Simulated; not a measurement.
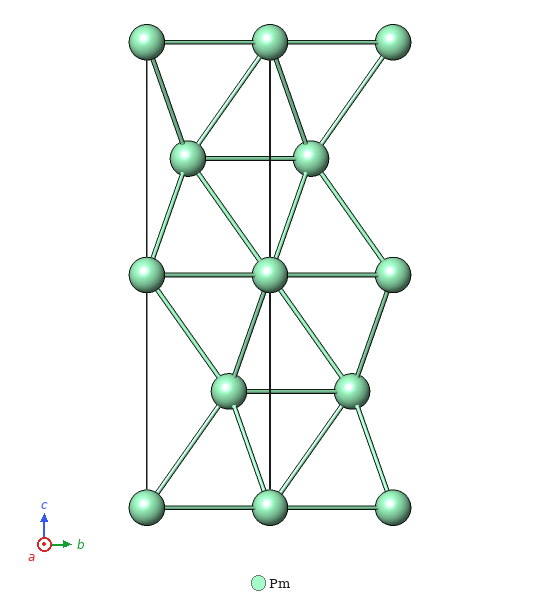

Projection along an edge of the hexagonal mesh, stacking direction c upwards. Every atom sits on one of the three columns of the mesh; call them A, B, C in the order in which they first turn up. The sequence starts with the first layer at or above the cell's origin.

Pm. Coordinates: the end point of a relaxation at fixed volume with DFT r2SCAN, scalar-relativistic, plane waves, PAW.

### Give the sequence of layers in one repeat, with element and column.

Pm(A) – Pm(B) – Pm(A) – Pm(C) (four layers in 12.20 Å).

### Taking all atoms as equal spheres, what packing is it?

As equal spheres, ABAC: a mixed close packing, (ch) in Jagodzinski's notation.

### What short polytype symbol fits?

Polytype symbol 4H, Ramsdell's symbol (number of layers in the repeat and lattice).

Heights of the layers:

```
layer  atoms (column)  height (Å)  to next (Å)
    1           Pm(A)        0.00         3.05
    2           Pm(B)        3.05         3.05
    3           Pm(A)        6.10         3.05
    4           Pm(C)        9.15         3.05
```

Timing: a run of the r2SCAN fixed-volume relaxation behind this (4 atoms in its input) took 2.7 min of wall time on 8 threads (processor not recorded). The program was a development build.
